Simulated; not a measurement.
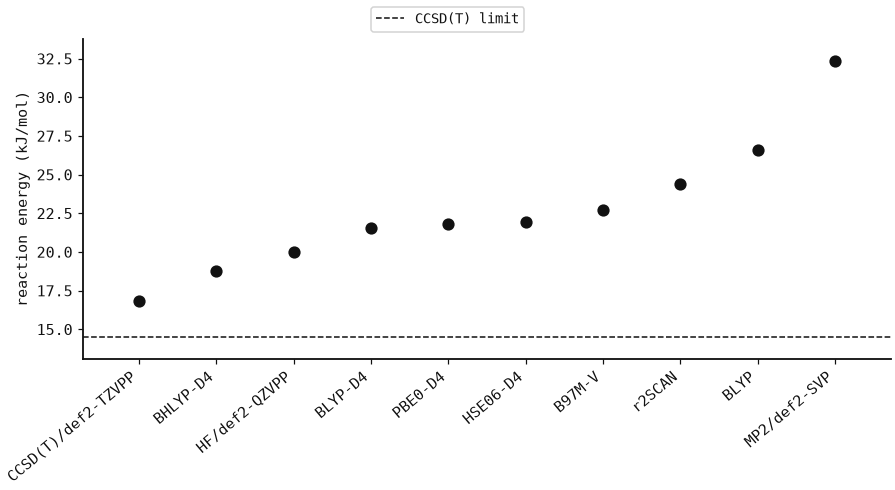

Electronic reaction energy of CH₂ClFO (OC(F)Cl) + BH₃O (BO) → CH₃BClFO (BOC(F)Cl) + H₂O (O) (SMILES in brackets) at several levels (functionals in def2-TZVPP unless a basis is named), isolated molecules at PBE0-D4 triple-zeta geometries, minima by their frequencies, no zero-point or thermal terms. The line is frozen-core CCSD(T) at the basis limit (MP2 extrapolated from triple and quadruple zeta, plus CCSD(T) less MP2 in a smaller set). No dispersion term is added to r2SCAN and BLYP. The distance of CCSD(T)/def2-TZVPP and MP2/def2-SVP to the limit includes basis error.

Question: Which level comes closest to the line (CCSD(T) limit), and which misses most?

Answer: Closest CCSD(T)/def2-TZVPP (16.8 kJ/mol), against 14.5 kJ/mol; farthest MP2/def2-SVP (32.3 kJ/mol).

Question: Give the values.

Answer:
| level | kJ/mol | less CCSD(T) limit |
| --- | --- | --- |
| CCSD(T)/def2-TZVPP | 16.8 | 2.3 |
| BHLYP-D4 | 18.8 | 4.3 |
| HF/def2-QZVPP | 20.0 | 5.5 |
| BLYP-D4 | 21.6 | 7.1 |
| PBE0-D4 | 21.8 | 7.3 |
| HSE06-D4 | 22.0 | 7.5 |
| B97M-V | 22.7 | 8.2 |
| r2SCAN | 24.4 | 9.9 |
| BLYP | 26.6 | 12.1 |
| MP2/def2-SVP | 32.3 | 17.8 |
| CCSD(T) limit | 14.5 | 0.0 |

Caveats: one conformer of each flexible molecule.
